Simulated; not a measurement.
# Energy and gradient calculation of CH₄InO

CH₄InO, multiplicity 2, set up with CCSDT(Q)/B/STO-6G, UHF, sfX2C.

The geometry comes from this level: PBE0-D4/def2-TZVP.

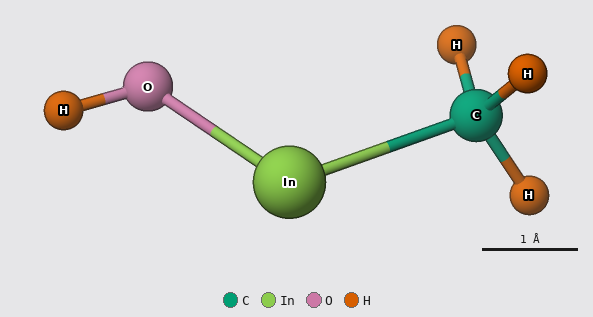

The input geometry (ball-and-stick view, seen at a tilt). Sticks mark near contacts. Bond lengths as drawn: C–H 1.09 Å, C–In 2.20 Å, H–O 0.96 Å and In–O 2.01 Å.

### The input
```yaml
crystal:
  periodic: [false, false, false]
  atoms:
    - {symbol: C, position_ang: [-1.112400, 0.553800, -0.247900]}
    - {symbol: In, position_ang: [0.751900, -0.484100, -0.796600]}
    - {symbol: O, position_ang: [1.860000, -0.880900, 0.836200]}
    - {symbol: H, position_ang: [-1.965200, -0.017100, -0.612500]}
    - {symbol: H, position_ang: [-1.110000, 1.548400, -0.692400]}
    - {symbol: H, position_ang: [-1.115200, 0.612100, 0.840900]}
    - {symbol: H, position_ang: [2.690900, -1.332100, 0.672300]}
basis:
  gaussian: {orbitals: STO-6G.json}
correlation: {method: ccsdt_q_b, frozen_orbitals: {C: 1, H: 0, In: 18, O: 1}, diis_vectors: 12}
scf: {omitted_lower_state_checks: [starts]}
hamiltonian: {pseudopotentials: {relativity: scalar}}
accuracy: low
magnetization: {spin_polarized: true, initial_magnetization: 1}
output: {forces: true, orbitals: {seedname: orbitals}}
```

Run on 1 thread of Arm Neoverse V1, 24 GiB of memory available, shared host.

Command:
```bash
dft run input.yaml --threads 1 --pin off --max-ram 2610MiB --events-out events.jsonl --progress --plain --runs-dir runs
```

### The program's output
```
Functional definition: HF
  name "HF"
  exchange = exact_x
  correlation = 0
these checks for a lower state are left out or cut short: starts
747 factors; integrals over basis functions are off by at most 4.7e-8 eV
mean field evaluation 1: about -161467.5171 eV, gradient 1.8e1 eV
mean field evaluation 2: about -161467.6165 eV, gradient 1.8e1 eV
mean field evaluation 4: about -161470.6255 eV, gradient 2.0e0 eV
mean field evaluation 8: about -161470.7501 eV, gradient 6.2e-2 eV
mean field evaluation 16: about -161467.9692 eV, gradient 1.2e0 eV
mean field evaluation 32: about -161467.9882 eV, gradient 8.8e-4 eV
mean field evaluation 64: about -161463.1184 eV, gradient 1.3e0 eV
mean field -161470.74492728 eV, -5933.9404272755 hartree, gradient 2.9e-6 eV, S^2 0.761470; 1 other end points of the search recorded, 0 dependent functions left out
determinant -161470.74492728 eV, -5933.9404272755 hartree, with singles and doubles -161474.86433824 eV, -5934.0918128360 hartree
determinant -161467.98824460 eV, -5933.8391210556 hartree, with singles and doubles -161471.69223838 eV, -5933.9752403164 hartree
20 core orbitals not correlated: weight in the atoms' cores, before any rotation towards them, 1.000 or more for the frozen orbitals, at most 0.000 for the correlated occupied ones
reference -161470.74492728 eV, -5933.9404272755 hartree; 14, 13 occupied and 7, 8 virtual orbitals, 747 factors
Error: the run needs more than the 2.54 GiB of memory given, because the steps of its equations don't fit beside its arrays
```

### Outcome

| quantity | value |
| --- | --- |
| outcome | refused by the program |

The program refused the input: “the run needs more than the 2.54 GiB of memory given, because the steps of its equations don't fit beside its arrays” The input asks for low accuracy.

Timing: the run behind this (7 atoms in its input) lasted 44 s of wall time on one thread of Arm Neoverse V1. The machine was shared, and the program was a development build.
